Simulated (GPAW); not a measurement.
# Where the electrons go in CoSi

CoSi, cubic, space group P2₁3 (No. 198), a = 4.437 Å. The map shows the electron density less that of free, spherical, neutral atoms set at the same places, in a plane through a Co atom and its nearest Si neighbour. It comes from a density by PBE in GPAW (a 450 eV cutoff and 5 × 5 × 5 k-points). The cell and the atoms were relaxed with PBE first. The run is spin-polarised and started ferromagnetic. Red marks more electrons than in the free atoms, blue fewer; grey discs hide the 0.65 Å about each nucleus in or near the plane.

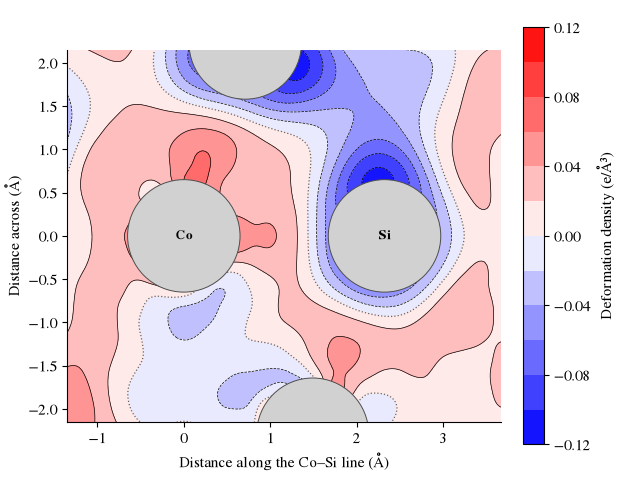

Co and Si are 2.32 Å apart. Halfway between them the deformation density is 0.036 e/Å³.

Values given without a source come from calculations.

The run (GPAW, SCF and density, PBE, spin-polarised, CoSi, 8 atoms, k-mesh 5×5×5, cutoff 450 eV) took 37 s on 8 MPI ranks of Arm Neoverse N1, shared host.
